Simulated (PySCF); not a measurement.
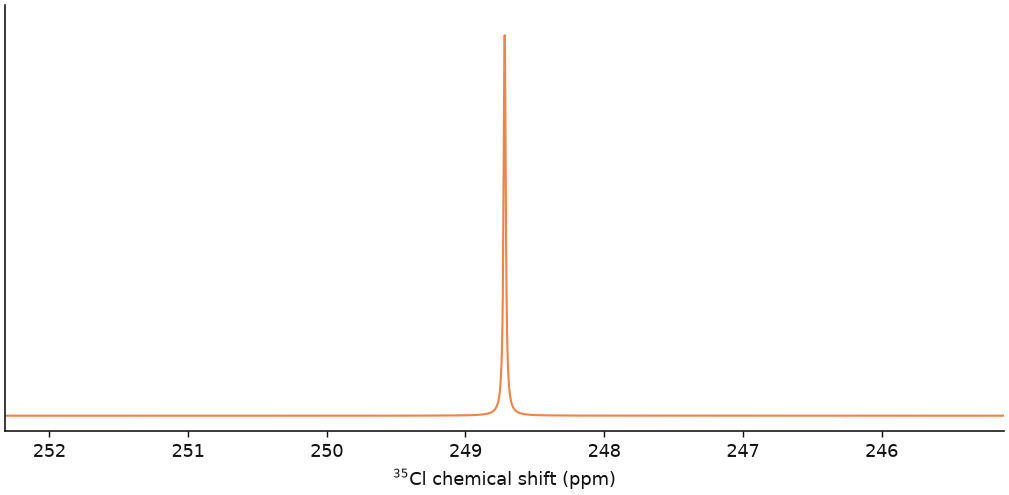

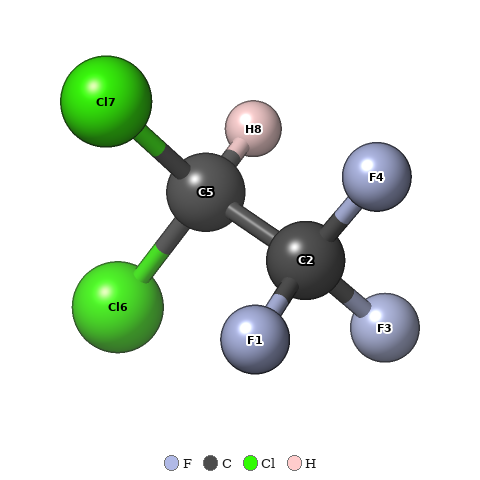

Spectrum and numbered structure of C₂HCl₂F₃ (2,2-dichloro-1,1,1-trifluoroethane), SMILES FC(F)(F)C(Cl)Cl. GIAO shifts, PBE0/pcSseg-1 with PySCF, at a GFN2-xTB geometry (no frequency check), against HCl for ³⁵Cl computed at the same level (Cl: the usual scale starts at aqueous chloride instead). Gas phase, fully decoupled, line heights follow the number of nuclei, widths are arbitrary (no quadrupolar broadening); values of one conformer, averaged over methyl-type rotors and exact or near symmetry.

**Where does the ³⁵Cl line lie?**

At 248.7 ppm (Cl6 and Cl7).

Caveats: the tight-binding geometry is rougher than a DFT one and adds to the error.

Cost: the PBE0/pcSseg-1 NMR shielding run behind this (8 atoms in its input) took 11 s of wall time on one thread of Arm Neoverse V1, with a peak memory of 0.72 GiB. The host was shared with other jobs, which can slow a run.
